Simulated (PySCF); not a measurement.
## Electronic structure of C₄H₆CrS₄ (SMILES CC1[S][Cr+]2([S]C(C)=[S]->2)<-[S]=1) (charge +1, quartet) in real space

Input file:

```
from pyscf import gto, dft

system = gto.Mole()
system.atom = '''
C   -2.399835   0.159772   0.178999
C   -3.773158  -0.404765   0.265731
C    2.634717   0.078810  -0.093108
C    3.988808  -0.533169  -0.029261
Cr   0.126609   1.186722  -0.108622
S   -1.301861  -0.388437  -1.023921
S   -1.847431   1.356031   1.250400
S    1.525173  -0.111439   1.203731
S    2.105921   0.955782  -1.449120
H   -4.334778   0.033178   1.100985
H   -3.715771  -1.500419   0.385244
H   -4.309221  -0.217499  -0.681045
H    4.640894  -0.145063  -0.822882
H    3.885149  -1.626722  -0.155581
H    4.444393  -0.367063   0.959950
'''
system.verbose = 3
system.charge = 1
system.basis = 'def2-svpd'
system.spin = 3
system.max_memory = 14880
system.build()

mf = dft.UKS(system, xc='pbe0')
mf = mf.density_fit(auxbasis='def2-universal-jkfit')
mf.max_cycle = 100
mf.grids.level = 3
mf.conv_tol = 1e-09
mf.kernel()
if not mf.converged:
    mf = mf.newton().run(mf.mo_coeff, mf.mo_occ)
for _ in range(3):
    mo, _, stable, _ = mf.stability(return_status=True)
    if stable:
        break
    mf.kernel(mf.make_rdm1(mo, mf.mo_occ))

energy = mf.e_tot
print(f'total energy: {energy:.8f} hartree')
grad = mf.nuc_grad_method().kernel()
dip = mf.dip_moment()
pop, q = mf.mulliken_pop()
```

Launched as:

```sh
OMP_NUM_THREADS=8 python calc.py
```

Geometry: B3LYP-D3(BJ)/def2-SVP; ⟨S²⟩ = 3.98, above the pure value of 3.75.

Computed with Gaussian-basis quantum chemistry of an isolated molecule with PySCF, energy and nuclear gradient, functional PBE0 in PySCF.

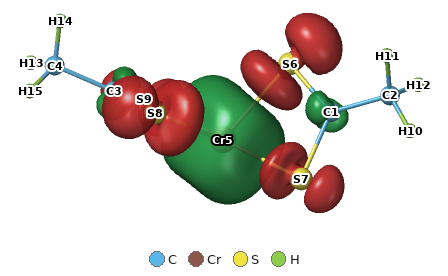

Figure 1. Isosurfaces of the spin density at +0.02 (green) and −0.02 e/Å³ (red), seen at an oblique angle.

Question: Which atoms carry the spin?

Answer: The unpaired spin (3 electrons) lies mostly on Cr5 (about 3.3), in electrons by Hirshfeld's partition, with opposite, polarisation-induced spin on S6 and S8.

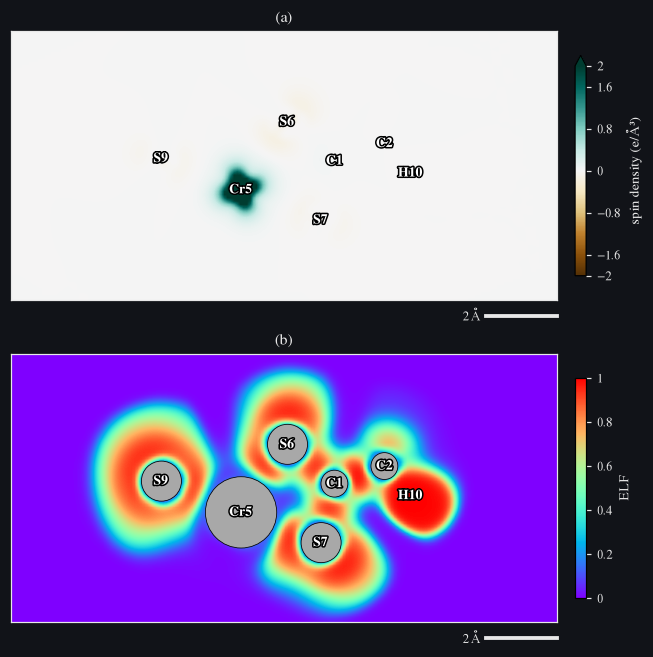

Figure 2. (a) spin density (α minus β); (b) electron localisation function on the plane of atoms C1, C2 and H10. Grey discs cover the atomic cores in the ELF map.

Question: Interpret the plot.

Answer:
- Atoms in the plane: C, Cr, S and H.
- C–C (1.49 Å): the ELF peaks at about 0.95 between the atoms (localised, covalent bonding).
- C–S (1.70 Å): the ELF peaks at about 0.90 between the atoms: a covalent bond.
- Cr–S (2.32 Å): the ELF peaks at about 0.90 in the valence shell of S, 0.9 Å from its nucleus, and is about 0.60 at the midpoint.
- C–H (1.10 Å): the ELF climbs to about 1 towards the hydrogen, as it does in any bond to H; an ordinary covalent bond to hydrogen.
- Cr–S (2.40 Å): the ELF peaks at about 0.90 in the valence shell of S, 0.9 Å from its nucleus, and is about 0.55 at the midpoint.

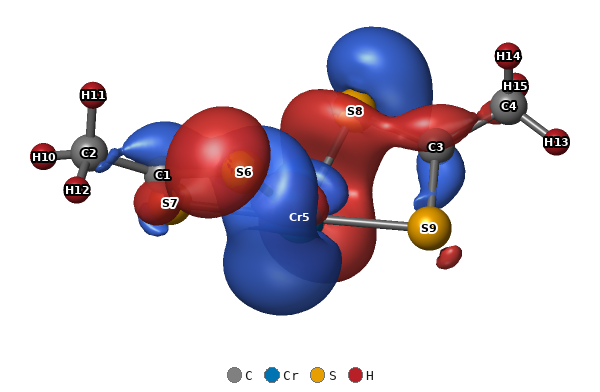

Figure 3. The LUMO (α) at ±0.08 Å⁻³ᐟ² (red and blue are the two phases), seen at an oblique angle.

Question: Describe this orbital and give its energy.

Answer: By Hirshfeld shares it lies mainly on Cr5 (about 55 %), S6 (about 15 %) and S8 (about 15 %). Its energy is −8.37 eV.

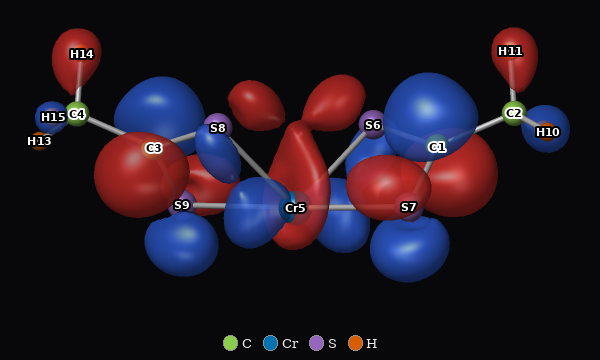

Figure 4. The LUMO (β) at ±0.1 Å⁻³ᐟ² (red and blue are the two phases), seen across its widest extent.

Question: Describe this orbital and give its energy.

Answer: By Hirshfeld shares it lies mainly on C1 (about 20 %), Cr5 (about 20 %), C3 (about 15 %), S7 (about 10 %), S9 (about 10 %) and S6 (about 5 %). Its energy is −6.94 eV.

Timing: the PySCF run behind this (15 atoms in its input) took 3.5 min on 8 threads of Intel Xeon 6975P-C (Granite Rapids). The host was shared with other jobs.
